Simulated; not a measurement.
# 1T-SbTeI 5 layers, AA: dipole of the cell against applied field, fitted and tested on a withheld row

System: 1T-SbTeI 5 layers, AA, 5 I, 5 Sb and 5 Te in the cell. Cell as run: a = 4.244, b = 4.244, c = 48.943 Å, angles 90.0, 90.0, 120.0°, 15 atoms. From the study “5-layer 1T-SbTeI (AA) in a perpendicular field”.

Method: plane-wave DFT, PBE-D3(BJ), built-in PAW; response to a field along the normal, atoms held. The program's warnings: xc potential rough in thin density. Spin-orbit coupling is left out, which matters for the bands of elements this heavy.

Computed values, one withheld:

| applied field (V/Å) | dipole of the cell (e·Å) |
| --- | --- |
| -0.05 | 0.01364 |
| 0 | 0.156 |
| 0.05 | 0.2981 |
| 0.1 | 0.4397 |
| 0.2 | 0.7214 |
| 0.3 | ? |

**Question.** Choose a law, fit it, and give the withheld dipole of the cell (applied field = 0.3 V/Å).

**Law.** In a weak field the induced dipole is proportional to the field, so the points should lie on a straight line whose intercept is the permanent dipole. In symbols, p = c0 + c1 F, with dipole of the cell in e·Å.

**Fit.** Least squares on 5 rows: the means are 0.06 for F and 0.325768 for the value; the sums about the means are Sxx = 0.037 and Sxy = 0.104743. So c1 = Sxy/Sxx = 2.83088 and c0 = 0.325768 − c1 × 0.06 = 0.155915.

| applied field (V/Å) | computed | fit | computed − fit |
| --- | --- | --- | --- |
| -0.05 | 0.01364 | 0.01437 | -7.3e-4 |
| 0 | 0.156 | 0.1559 | 8.5e-5 |
| 0.05 | 0.2981 | 0.2975 | 6.4e-4 |
| 0.1 | 0.4397 | 0.439 | 7.0e-4 |
| 0.2 | 0.7214 | 0.7221 | -6.9e-4 |

The slope, 2.83 e Å²/V, is the response of the cell; times 14.40 eV Å it is a polarisability volume α of 40.8 Å³. Over the cell's area of 15.6 Å², 4πα/A = 32.8 Å, which in a slab model is d (1 − 1/ε).

**Prediction.** At applied field = 0.3 V/Å the law predicts 1.005 e·Å. The computed value is 0.998 e·Å, 0.0072 below the prediction (0.7 % of it). The row lies beyond the fitted rows, so this is an extrapolation.

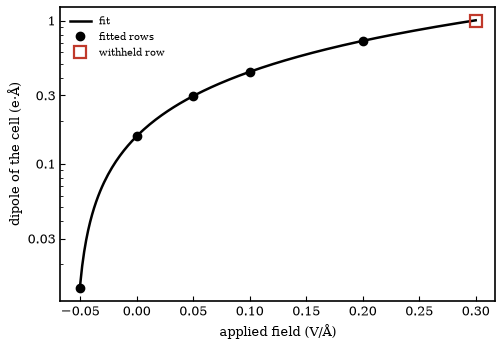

The rows, the fitted law and the withheld row.

Measured cost of this study's runs, whether or not they are used above (PBE-D3(BJ), SbTeI, 15 atoms, k-mesh 12×12×1, cutoff 420 eV), all on 4 threads of Arm Neoverse V2, shared host:

| run | runs | wall time |
| --- | --- | --- |
| SCF, bands and DOS | 2 | 4.9 to 5.5 min each |
| SCF and bands | 4 | 5.1 to 5.5 min each |

[Hosts, paths, dates, database ids (printed as entryN), source tags and the programs' standing remarks are cut or masked in the printed files.]

[Maps of the electrostatic potential energy from the program leave out the sawtooth potential of an applied field or a dipole correction, so their vacuum need not be flat; planar profiles and work functions include it.]
